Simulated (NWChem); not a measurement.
## Run report: S2F2 (charge +1), single-point calculation

- system: S2F2 (Difluorodisulfane), charge +1, multiplicity 2
- method: HF/jorge-TZP, UHF (NWChem 7.3.0)

The run did not end well. The geometry is that of the parent species in another charge or spin state. The geometry comes from this level: PBE0-D4/def2-TZVP.

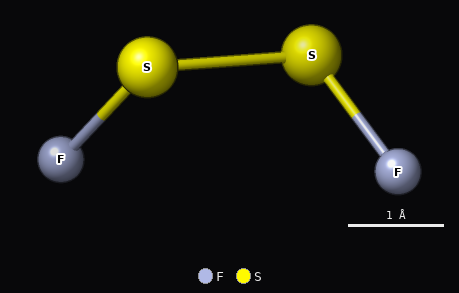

The structure (ball-and-stick view, seen at a tilt). Bond lengths as drawn: F–S 1.63 Å and S–S 1.89 Å.

Input file
```
start f2s2
memory stack 880 mb heap 220 mb global 1100 mb
charge 1

geometry units angstroms noautosym nocenter noautoz
F       -1.783750      -0.199930      -0.621590
S       -0.467670       0.764150      -0.632370
S        1.044990      -0.276390      -0.184720
F        1.206410      -0.287820       1.438680
end

basis spherical bse
* library jorge-TZP
end

scf
doublet
uhf
thresh 1e-08
maxiter 80
noprint "final vectors analysis"
end

task scf energy
```

Hardware: 1 thread of Intel Xeon @ 2.50GHz (Skylake/Cascade Lake), 192 GiB of memory available, shared host.

Command:
```bash
nwchem f2s2.nw > f2s2.out
```

What the program printed
```
Northwest Computational Chemistry Package (NWChem) 7.3.0
             --------------------------------------------------------

           Job information
           ---------------

    nwchem branch   = 7.3.0
    use scalapack   = T
    input           = f2s2.nw
    prefix          = f2s2.
    data base       = ./f2s2.db
    status          = startup
    nproc           =        1

           Memory information
           ------------------

    heap     =     28835836 doubles =      220.0 Mbytes
    stack    =    115343361 doubles =      880.0 Mbytes
    global   =    144179200 doubles =     1100.0 Mbytes (distinct from heap & stack)
    total    =    288358397 doubles =     2200.0 Mbytes
    verify   = yes
    hardfail = no

           Directory information
           ---------------------

  0 permanent = .
  0 scratch   = .

                                NWChem Input Module
                                -------------------

 Scaling coordinates for geometry "geometry" by  1.889725989
 (inverse scale =  0.529177249)

                             Geometry "geometry" -> ""
                             -------------------------

 Output coordinates in angstroms (scale by  1.889725989 to convert to a.u.)

  No.       Tag          Charge          X              Y              Z
 ---- ---------------- ---------- -------------- -------------- --------------
    1 F                    9.0000    -1.78375000    -0.19993000    -0.62159000
    2 S                   16.0000    -0.46767000     0.76415000    -0.63237000
    3 S                   16.0000     1.04499000    -0.27639000    -0.18472000
    4 F                    9.0000     1.20641000    -0.28782000     1.43868000

      Atomic Mass
      -----------

      F                 18.998400
      S                 31.972070

 Effective nuclear repulsion energy (a.u.)     230.1283357826

            Nuclear Dipole moment (a.u.)
            ----------------------------
        X                 Y               Z
 ---------------- ---------------- ----------------
     7.6364961034     6.4522993127   -10.8085334561

            XYZ format geometry
            -------------------
     4
 geometry
 F                    -1.78375000    -0.19993000    -0.62159000
 S                    -0.46767000     0.76415000    -0.63237000
 S                     1.04499000    -0.27639000    -0.18472000
 F                     1.20641000    -0.28782000     1.43868000

 ==============================================================================
                                internuclear distances
 ------------------------------------------------------------------------------
       center one      |      center two      | atomic units |  angstroms
 ------------------------------------------------------------------------------
    2 S                |   1 F                |     3.08300  |     1.63145
    3 S                |   2 S                |     3.57116  |     1.88978
    4 F                |   3 S                |     3.08299  |     1.63145
 ------------------------------------------------------------------------------
                         number of included internuclear distances:          3
 ==============================================================================

 ==============================================================================
                                 internuclear angles
 ------------------------------------------------------------------------------
        center 1       |       center 2       |       center 3       |  degrees
 ------------------------------------------------------------------------------
    1 F                |   2 S                |   3 S                |   108.59
    2 S                |   3 S                |   4 F                |   108.59
 ------------------------------------------------------------------------------
                            number of included internuclear angles:          2
 ==============================================================================

 Summary of "ao basis" -> "" (spherical)
 ------------------------------------------------------------------------------
       Tag                 Description            Shells   Functions and Types
 ---------------- ------------------------------  ------  ---------------------
 *                         jorge-TZP                  on all atoms

                      Basis "ao basis" -> "ao basis" (spherical)
                      -----
  [basis functions not shown]

 Summary of "ao basis" -> "ao basis" (spherical)
 ------------------------------------------------------------------------------
       Tag                 Description            Shells   Functions and Types
 ---------------- ------------------------------  ------  ---------------------
 F                         jorge-TZP                11       31   5s3p2d1f
 S                         jorge-TZP                16       40   8s5p2d1f

                                 NWChem SCF Module
                                 -----------------

  ao basis        = "ao basis"
  functions       =   142
  atoms           =     4
  alpha electrons =    25
  beta  electrons =    24
  charge          =   1.00
  wavefunction    = UHF
  input vectors   = atomic
  output vectors  = ./f2s2.movecs
  use symmetry    = F
  symmetry adapt  = F

 Summary of "ao basis" -> "ao basis" (spherical)
 ------------------------------------------------------------------------------
       Tag                 Description            Shells   Functions and Types
 ---------------- ------------------------------  ------  ---------------------
 F                         jorge-TZP                11       31   5s3p2d1f
 S                         jorge-TZP                16       40   8s5p2d1f

 Forming initial guess at       0.1s

      Superposition of Atomic Density Guess
      -------------------------------------

 Sum of atomic energies:        -993.79715181

 Renormalizing density from      50.00 to     49

      Non-variational initial energy
      ------------------------------

 Total energy =    -982.009478
 1-e energy   =   -1799.812658
 2-e energy   =     587.674845
 HOMO         =      -0.633717
 LUMO         =      -0.357510

 Starting SCF solution at       1.0s

 ----------------------------------------------
         Quadratically convergent UHF

 Convergence threshold     :          1.000E-08
 Maximum no. of iterations :           80
 Integral*density screening:          1.000E-10
 ----------------------------------------------

              iter       energy          gnorm     gmax       time
             ----- ------------------- --------- --------- --------
                 1     -993.4439226315  1.58D+00  1.71D-01      5.9
                 2     -993.5815010402  4.49D-01  5.66D-02     13.1
                 3     -993.6084107956  3.13D-02  6.74D-03     24.2
                 4     -993.6088539817  8.06D-04  2.03D-04     43.2
                 5     -993.6088544866  1.15D-06  3.77D-07     82.0
  ga_iter_lsolve: convergence stagnant ... aborting solve
                 6     -993.6088544866  5.55D-08  3.85D-08    107.8
  ga_iter_lsolve: convergence stagnant ... aborting solve

 Disabled NR: increased maxiter to  90

                 7     -993.6088553938  1.53D-03  3.65D-04    178.8
                 8     -993.6088557759  8.35D-04  3.51D-04    182.4
                 9     -993.6088571876  2.79D-03  1.26D-03    193.1
                10     -993.6088827228  5.29D-02  1.45D-02    210.6
                11     -993.6089139693  8.41D-02  2.42D-02    245.6
                12     -993.6089754406  1.04D-01  3.12D-02    278.0
```

What the run reported

```tsv
quantity	value
outcome	stopped at the time limit
basis functions	142
wall time	4.8 min
peak memory	0.11 GiB
```

The run was cut off by its time limit, so the output is incomplete.
